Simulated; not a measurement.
# Sr4TaIr: one candidate structure, part 3 of 3

Aim: relax Sr4TaIr from this start, RbAlF4 type (P4/mmm, No. 123), and see where it ends.

DFT PBE, scalar-relativistic, plane waves, PAW. Earlier steps stand in the parts before.

## (5) A further run, with the input changed

input.yaml

```yaml
crystal:
  lattice:
    - [5.4449483647, 0.0, 0.0]
    - [0.0, 5.4449483647, 0.0]
    - [0.0, 0.0, 9.6023193467]
  atoms:
    - { symbol: Sr, position: [0.5, 0.0, 0.0] }
    - { symbol: Sr, position: [0.0, 0.5, 0.0] }
    - { symbol: Sr, position: [0.0, 0.0, 0.3241170048] }
    - { symbol: Sr, position: [0.0, 0.0, 0.6758829952] }
    - { symbol: Ta, position: [0.0, 0.0, 0.0] }
    - { symbol: Ir, position: [0.5, 0.5, 0.5] }
basis:
  ecutwfc: 420
kpoints:
  mp_grid: { grid: [8, 8, 4] }
hamiltonian:
  xc: pbe
scf:
  occupations: { method: gaussian, width: 0.1 }
  max_iter: 5
output:
  forces: true
  eigenvalues: true
  stress: true
```

The run is started by

```sh
$ dft run input.yaml --threads 1 --pin off --max-ram 2560MiB --backend cpu --events-out ev --progress --plain --runs-dir out
```

Output:

```text
Warning: RAYON_NUM_THREADS=1 ignored (pool sized by the plan → 1); use --threads N
Engine: dft, aarch64-unknown-linux-gnu
Pseudopotentials: kind: paw
Pseudopotential: Sr, paw, valence charge 10, recommended cutoff 420 eV (normal), Sr.paw
Pseudopotential: Ta, paw, valence charge 13, recommended cutoff 420 eV (normal), Ta.paw
Pseudopotential: Ir, paw, valence charge 17, recommended cutoff 420 eV (normal), Ir.paw
Functional definition: PBE
  parameter kappa = 0.804
  parameter beta = 0.06672455060314922
  exchange = pbe_x(kappa = kappa, mu = beta*pi^2/3)
  correlation = pbe_c(beta = beta)
Crystal: 6 atoms, lattice volume = 284.684 Å³
Basis set: ecut = 420 eV, 5541 PW (Γ), exchange–correlation on 80×80×144 points (8 copies of the dense FFT grid, shifted against one another)
Bands: 42, of which v1, the nominal top of the filled ones, is band 35 counted from 1 (34 counted from 0)
Symmetry: 16 space group operations
Space group: P4/mmm (ITA 123), of the structure as read, at distance tolerance 6.6e-5 Å
k-points: 45 of 256
Non-local potential: Sr, projectors of the file, l = 0: 3, l = 1: 2, l = 2: 2
Non-local potential: Ta, projectors of the file, l = 0: 3, l = 1: 2, l = 2: 2, l = 3: 1
Non-local potential: Ir, projectors of the file, l = 0: 3, l = 1: 2, l = 2: 2, l = 3: 1
PAW form: soft (Blöchl's): semilocal exchange-correlation on the pseudo side does not see the compensation charge
PAW one-centre angular grid: Sr, 110 points (default); XC on 64 Gauss nodes
PAW one-centre angular grid: Ta, 590 points (default); XC on 64 Gauss nodes
PAW one-centre angular grid: Ir, 590 points (default); XC on 64 Gauss nodes
Initial density: superposition of atomic densities (neutral atoms: chi_scale 0, normalization atom), corrected by the library's trained network
Initial wavefunctions: pseudopotential atomic-orbital guess
Functional: x = pbe(κ = 0.804, μ = 0.2195149727645171), c = pbe(β = 0.06672455060314922)
SCF iter   1: F=—  HF=-36033.490837 eV  |F-HF|=—  |Δ(HF+E_count)|=         —  Δρ=1.34e-2  dr2=8.06e-1  ethr=1.77e-3  ⟨swp⟩=8.9  Hψ=9209  notcnv=0
preconditioner: auto → Kerker (q_TF=auto, 2.159 Å⁻¹)  [metal: Δε(μ)=0.004 eV  Ē_g=1.807 eV  σ=0.100 eV  W_gap=0.02  n_scr=46 (ndim 8)  ℏωp=10.3 eV  f_vac=0.000  D(μ)=15.93/eV (n_scr^D=148)]
SCF iter   2: F=—  HF=-36033.439309 eV  |F-HF|=—  |Δ(HF+E_count)|=   5.15e-2  Δρ=5.97e-3  dr2=1.02e-1  ethr=1.15e-3  ⟨swp⟩=1.1  Hψ=2257  notcnv=0  defer=1
SCF iter   3: F=—  HF=-36033.432366 eV  |F-HF|=—  |Δ(HF+E_count)|=   6.94e-3  Δρ=2.69e-3  dr2=3.26e-2  ethr=1.45e-4  ⟨swp⟩=7.7  Hψ=12292  notcnv=0
SCF iter   4: F=—  HF=-36033.429774 eV  |F-HF|=—  |Δ(HF+E_count)|=   2.59e-3  Δρ=1.44e-3  dr2=1.61e-2  ethr=4.65e-5  ⟨swp⟩=6.2  Hψ=10108  notcnv=0
SCF iter   5: F=—  HF=-36033.428053 eV  |F-HF|=—  |Δ(HF+E_count)|=   1.72e-3  Δρ=4.83e-4  dr2=2.29e-3  ethr=2.31e-5  ⟨swp⟩=7.2  Hψ=10882  notcnv=0
Error: did not converge after 5 iterations: dr2 = 2.29e-3 (threshold 1.00e-7), under the density mixer `msr1`, which `scf.mixing.algorithm: auto` chose by the deck's other keys (type `scf.mixing.algorithm: msr1` to keep it); raise `scf.max_iter`, which need not help a stalled SCF, or adjust the mixing (`scf.mixing`) or, under a smearing, its width (`scf.occupations.width`, in either direction: another width is another result); this SCF holds its density and magnetisation to the symmetry operations that it keeps, and cannot end on a state that breaks one of them: if the state sought breaks one, re-run with `crystal.symmetry.detect: false`, without `crystal.symmetry.time_reversal: true`, on a non-collinear deck whose state breaks time reversal, with `crystal.symmetry.time_reversal: false` beside it (there exact exchange or a DFT+U term alone can polarise the run; a magnetic state wants starting moments), where the deck allows it (that run may end on another state, and need not converge either); this run sums exchange and correlation on more points than the dense box has (`basis.xc_grid`), where a deck that converges on the dense box may not converge: try another level (where the key is left out runs that use forces, runs that use the stress, dielectric runs by a finite field, finite-displacement phonons, runs of phonons.displacement_patterns under a GGA or a meta-GGA, phonons by method: dfpt, dielectric runs by the response, runs on support functions, runs on PAW files under a meta-GGA or a hybrid on one, runs at kind: all_electron or under a hybrid on a GGA, runs under a text's formulas of a gradient, and runs on PAW files that evaluate rPW86 or Becke's exchange or LYP's correlation can take a finer level, which can go by the root key accuracy; a number is taken as typed), or, where it is served, `1`, the dense box, on which forces and the stress change with where the atoms sit on the grid; a lower level also moves a field's Born charges, by the response (dielectric, § Limitations, in the input reference) or by a finite field; under a meta-GGA, try another mixer (`scf.mixing.algorithm: anderson` or `broyden`); mind that the stability of the state on which such a run converges can go unchecked at the default of `scf.lower_state_search`; see `basis.xc_grid`, Limitations — the other mixer that `auto` picks from is left to try (`scf.mixing.algorithm: broyden`); it can need more iterations, either can converge an SCF that the other leaves open, and the two can end on different states; the input reference at `scf.mixing.algorithm` says more, and from which start to try it
```

It took 36 s on 1 thread of Arm Neoverse V1, shared host; peak memory 0.67 GiB.

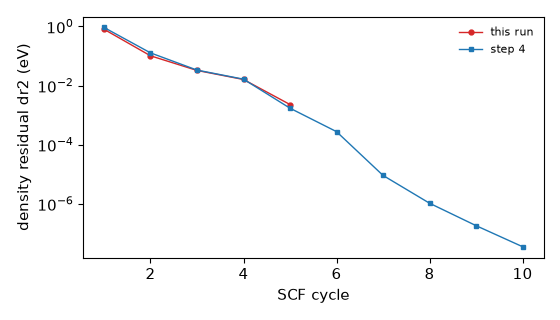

Residual by cycle in both runs.

## (6) What went wrong

After 5 cycles the loop was ended unconverged. The density residual dr2 fell from 0.806 to 0.00229 eV (threshold 1.0e-7) and was still falling. Nothing that it prints is a result.

In the input, scf.max_iter is 5. The cap on SCF cycles is too low for this system: the loop was cut off before the input and output densities agreed.

The cure: delete scf.max_iter (the default then holds).

## (7) Results

The summary covers parts 1 to 3. Changes of volume or cell count from the first structure of part 1.

Formation energies count from the elements, computed with the same settings in runs not shown here.

| quantity | value |
| --- | --- |
| cell | a = 5.445 Å, b = 5.445 Å, c = 9.602 Å, α = 90.00°, β = 90.00°, γ = 90.00° |
| space group | P4/mmm (No. 123) |
| volume | 47.45 Å³/atom |
| gap on the mesh | none (metal) |
| formation energy from the elements | +1.844 eV/atom |

In words: The space group stayed P4/mmm, and from the first guess the volume went from 24.65 to 47.45 Å³/atom. The formation energy of +1.84 eV/atom is positive, so the elements lie lower than this structure; another structure of the compound can lie lower. Spin-orbit coupling is left out for Ir, Ta.
